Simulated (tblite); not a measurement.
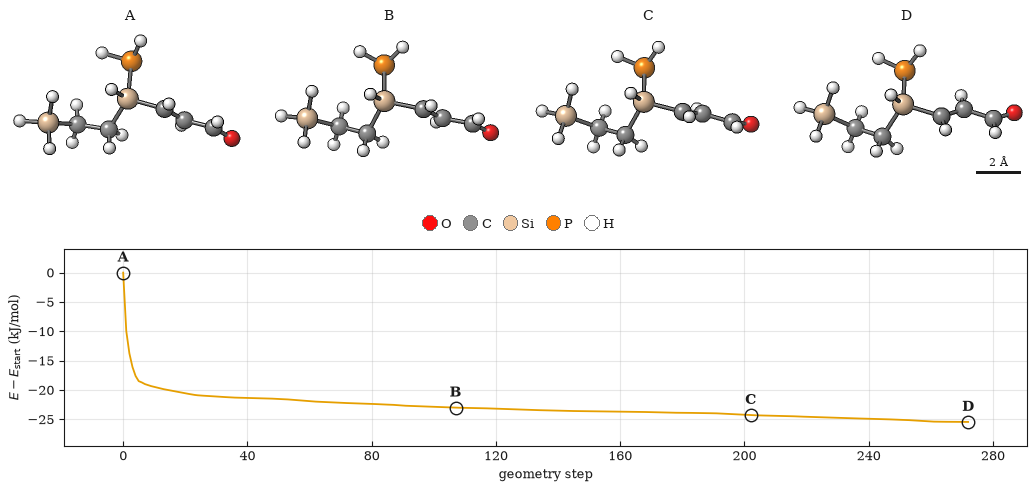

Frames of a relaxation of C5H13OPSi2, marked on the history of the run. The picture is a ball-and-stick view, seen face on.

Computed with GFN2-xTB geometry optimisation, gas phase in tblite. 

Question: Describe the path.

Answer: After 272 geometry steps the energy has fallen by 25.4 kJ/mol. The largest move after the best rigid fit is that of an H atom, 1.39 Å. By element the largest moves are H 1.39 Å, O 1.23 Å, C 0.53 Å, P 0.47 Å, Si 0.45 Å. Among the contacts that change: C–Si 1.841 → 1.892 Å, H–P 1.423 → 1.383 Å, C–C 1.494 → 1.461 Å, C–Si 1.870 → 1.901 Å. Bond angles that change, for instance: P–Si–H 108.3° → 115.7°, Si–C–H 113.1° → 118.2°, Si–C–C 118.0° → 113.7°. Among other motions, groups turn about C–Si by about 55°, C–Si by about 25°. The run took 12 s on 1 thread of Intel(R) Xeon(R) Processor @ 2.50GHz (shared host). From step 0 to 107: an H atom moves most (0.56 Å), energy −23.0 kJ/mol. From step 107 to 202: an H atom moves most (0.62 Å), energy −1.27 kJ/mol. From step 202 to 272: an H atom moves most (0.67 Å), energy −1.17 kJ/mol.

| step | E − E(0), kJ/mol |
| --- | --- |
| 0 | 0.00 |
| 1 | -9.96 |
| 2 | -13.76 |
| 3 | -16.09 |
| 4 | -17.62 |
| 5 | -18.49 |
| 6 | -18.71 |
| 7 | -18.99 |
| 8 | -19.17 |
| 9 | -19.33 |
| 10 | -19.46 |
| 24 | -20.90 |
| 38 | -21.32 |
| 51 | -21.55 |
| 65 | -22.07 |
| 79 | -22.34 |
| 93 | -22.73 |
| 107 | -23.00 |
| 120 | -23.17 |
| 134 | -23.44 |
| 148 | -23.60 |
| 162 | -23.68 |
| 175 | -23.85 |
| 189 | -23.95 |
| 203 | -24.29 |
| 217 | -24.51 |
| 231 | -24.75 |
| 244 | -24.96 |
| 258 | -25.31 |
| 272 | -25.44 |
